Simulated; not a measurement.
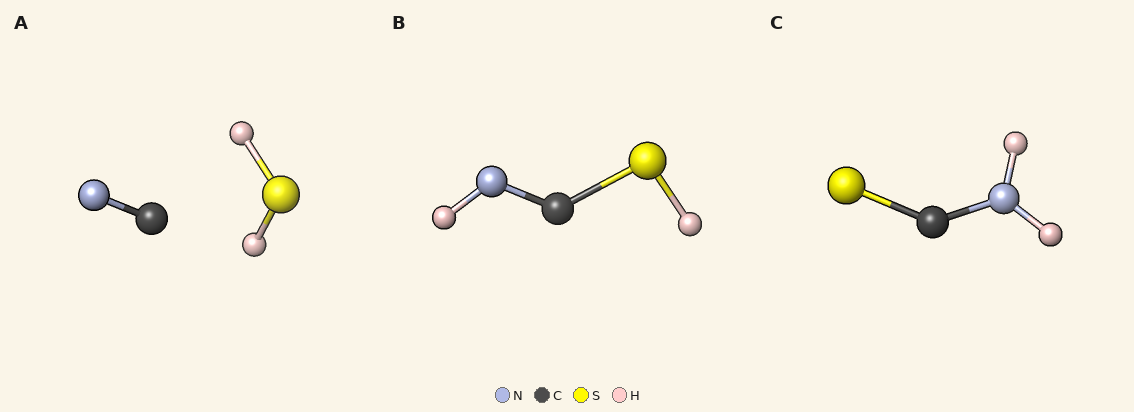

3 stationary structures of one formula. Charge 0, doublet. Geometries: PBE-D4/def2-SVP. Electronic energies: PBE-D4/def2-SVP, without zero-point energy. No frequency run is at hand to confirm each as a minimum.

Which structure is the most stable?

C is lowest (Cs); B lies 15.2 kcal/mol above it (Cs), A lies 47.2 kcal/mol above it (C1).

Timing: 3 timed runs behind this (inputs of 5 atoms) took 7.5 to 31 s of wall time each, on 2 threads of Intel Xeon Platinum 8488C. The hosts were shared, and the program was a development build.
